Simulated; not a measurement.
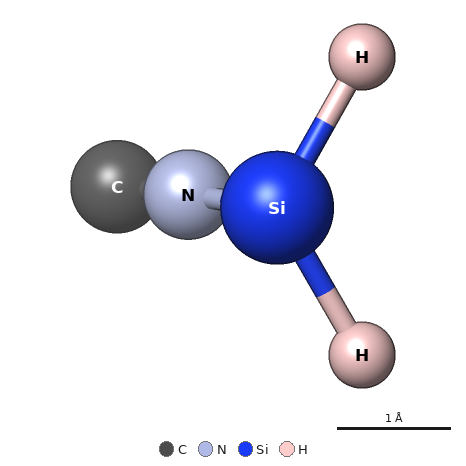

The structure as it stands in the input.

The calculation was set up as follows.

```yaml
crystal:
  periodic: [false, false, false]
  atoms:
    - {symbol: C, position_ang: [0.634719, -0.690925, 1.505390]}
    - {symbol: N, position_ang: [0.354512, -0.353787, 0.656536]}
    - {symbol: Si, position_ang: [0.093530, 0.056016, -0.683814]}
    - {symbol: H, position_ang: [-1.281773, -0.602164, -0.930144]}
    - {symbol: H, position_ang: [0.199012, 1.590861, -0.547967]}
basis:
  gaussian: {orbitals: def2-SVP}
magnetization: {spin_polarized: true, initial_magnetization: 1}
hamiltonian: {xc: pbe, dispersion: d4}
relax: {f_tol: 0.03, max_steps: 250}
```

It was started with:

```sh
dft run in.yaml --threads 2 --pin off --events-out ev --progress --plain --max-ram 4352MiB
```

What the program printed (its end):

```
mean field -10423.14569071 eV, -383.0435390718 hartree, gradient 1.6e-5 eV, S^2 0.752225; 1 other end points of the search recorded, 0 dependent functions left out
the calculation of the forces begins
reference -10423.14571768 eV, -383.0435400630 hartree; 15, 14 occupied and 41, 42 virtual orbitals, 642 factors
Total energy: -10423.23557468 eV, -383.0468422467 hartree
Atom 0 at     0.820688    -0.880197     1.870921 Å, force    -0.020360     0.015206    -0.008351 eV/Å
Atom 1 at     0.430853    -0.435778     0.831222 Å, force     0.028821    -0.018645    -0.004706 eV/Å
Atom 2 at     0.018064     0.123764    -0.780175 Å, force    -0.006203     0.001509     0.015386 eV/Å
Atom 3 at    -1.329531    -0.432778    -1.140286 Å, force    -0.002854    -0.001589    -0.001609 eV/Å
Atom 4 at     0.059924     1.624990    -0.781681 Å, force     0.000596     0.003520    -0.000719 eV/Å
Dipole moment:    -0.187725     0.231054    -0.598478 e Å
```

The calculation behind this (5 atoms in its input) took 8.5 s of wall time on 2 threads of Arm Neoverse V1. The host was shared, and the program was a development build.
